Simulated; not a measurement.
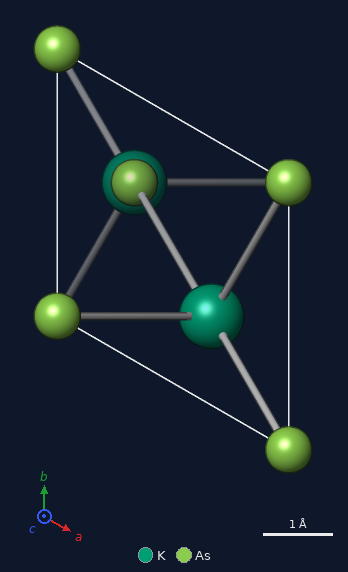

This is the input geometry for a relaxation of a crystal of K$_{2}$As$_{3}$ (built on the A-type sesquioxide_164 type). Style: ball-and-stick. Shown: the cell of the calculation, along the c axis.

The calculation used an electronic-structure code, DFT PBE, scalar-relativistic, plane waves, PAW; settings changed.

The input:
```yaml
crystal:
  lattice:
    - [3.9260721028, 0.0, 0.0]
    - [-1.9630360514, 3.4000781781, 0.0]
    - [0.0, 0.0, 11.4979184407]
  atoms:
    - { symbol: K, position: [0.3333333333, 0.6666666667, 0.2094158706] }
    - { symbol: K, position: [0.6666666667, 0.3333333333, 0.7905841294] }
    - { symbol: As, position: [0.0, 0.0, 0.0] }
    - { symbol: As, position: [0.3333333333, 0.6666666667, 0.5502181799] }
    - { symbol: As, position: [0.6666666667, 0.3333333333, 0.4497818201] }
kpoints:
  mp_grid: { grid: [12, 12, 4] }
hamiltonian:
  xc: pbe
scf:
  occupations: { method: methfessel_paxton, width: 0.1 }
output:
  forces: true
  eigenvalues: true
  stress: true
relax:
  adjacent_minimum: "off"
  f_tol: 0.01
  max_steps: 80
  cell: { stress_tol: 0.05 }
accuracy: high
```

Run as
```bash
dft run input.yaml --threads 1 --pin off --max-ram 2560MiB --backend cpu --events-out ev --progress --plain --runs-dir out
```

Predict the outcome.

Answer. Over 5 accepted moves (6 points after the start) the energy falls by 4.1 meV per cell of the calculation. Largest force component: 0.017 eV/Å at the start, 0.0033 eV/Å at the end. The pressure goes from 0.36 to 0.00 GPa. The SCF was repeated once at an unchanged geometry on a basis and grid sized afresh for the cell, which shifted the energy by 0.2 meV per cell of the calculation at most. The largest moves relative to the cell, 0.010 Å, are those of K1, K2, As4 and As5. K1 goes along −c. By element the largest moves are K 0.010 Å, As 0.010 Å. The volume changes by +2.0 %, with a = b 3.926 → 3.960 Å (+0.9 %), c 11.498 → 11.522 Å (+0.2 %). Near-neighbour distances that change, for instance: K1–As5 3.574 → 3.607 Å, K1–As3 3.307 → 3.317 Å, As4–As5 2.544 → 2.553 Å, K1–As4 3.919 → 3.927 Å. The space group stays P-3m1 (No. 164). The run took 2.4 min on 1 thread of Arm Neoverse V2 (shared host), peak memory 0.6 GiB.

The structure at the end:

```
K As
1.0
     3.96001    0.00000    0.00000
    -1.98000    3.42947    0.00000
     0.00000    0.00000   11.52231
K As
2 3
Direct
  0.33333 0.66667 0.20851
  0.66667 0.33333 0.79149
  0.00000 0.00000 0.00000
  0.33333 0.66667 0.54934
  0.66667 0.33333 0.45066
```

After the run, drawn alike:

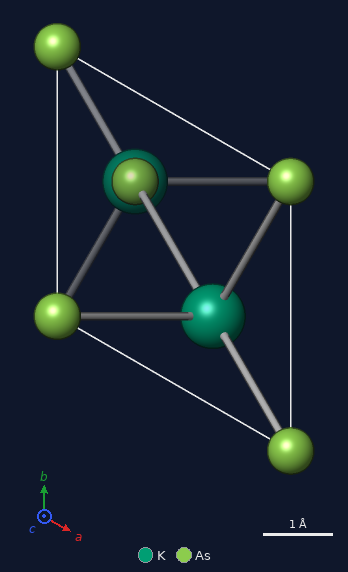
